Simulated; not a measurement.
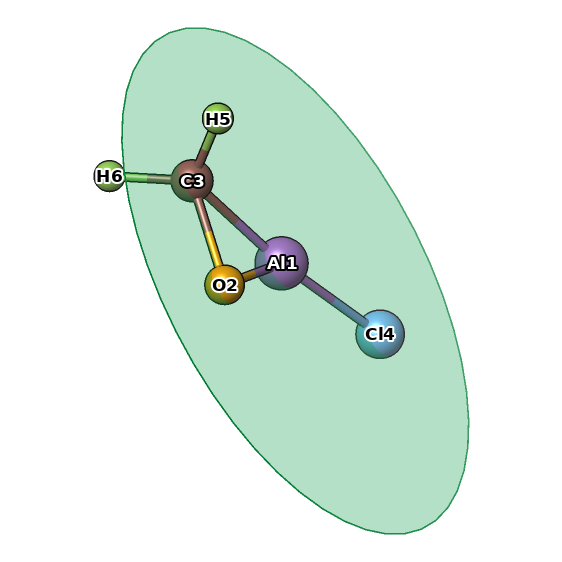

A disc through the centre of mass is drawn in. Distant atoms are faded towards the background colour. Computed geometry: PBE0-D4/def2-TZVP optimisation.

### Is the plane of the disc a mirror plane of the structure?

Yes. The reflection leaves Al1, O2, C3, Cl4 in place and moves H5 ↔ H6. The point group is Cs.

Time and hardware: a run of the PBE0-D4/def2-TZVP relaxation behind this (6 atoms in its input) took 16 s of wall time on 4 threads of Arm Neoverse V1. The host was shared with other jobs. The program was a development build.
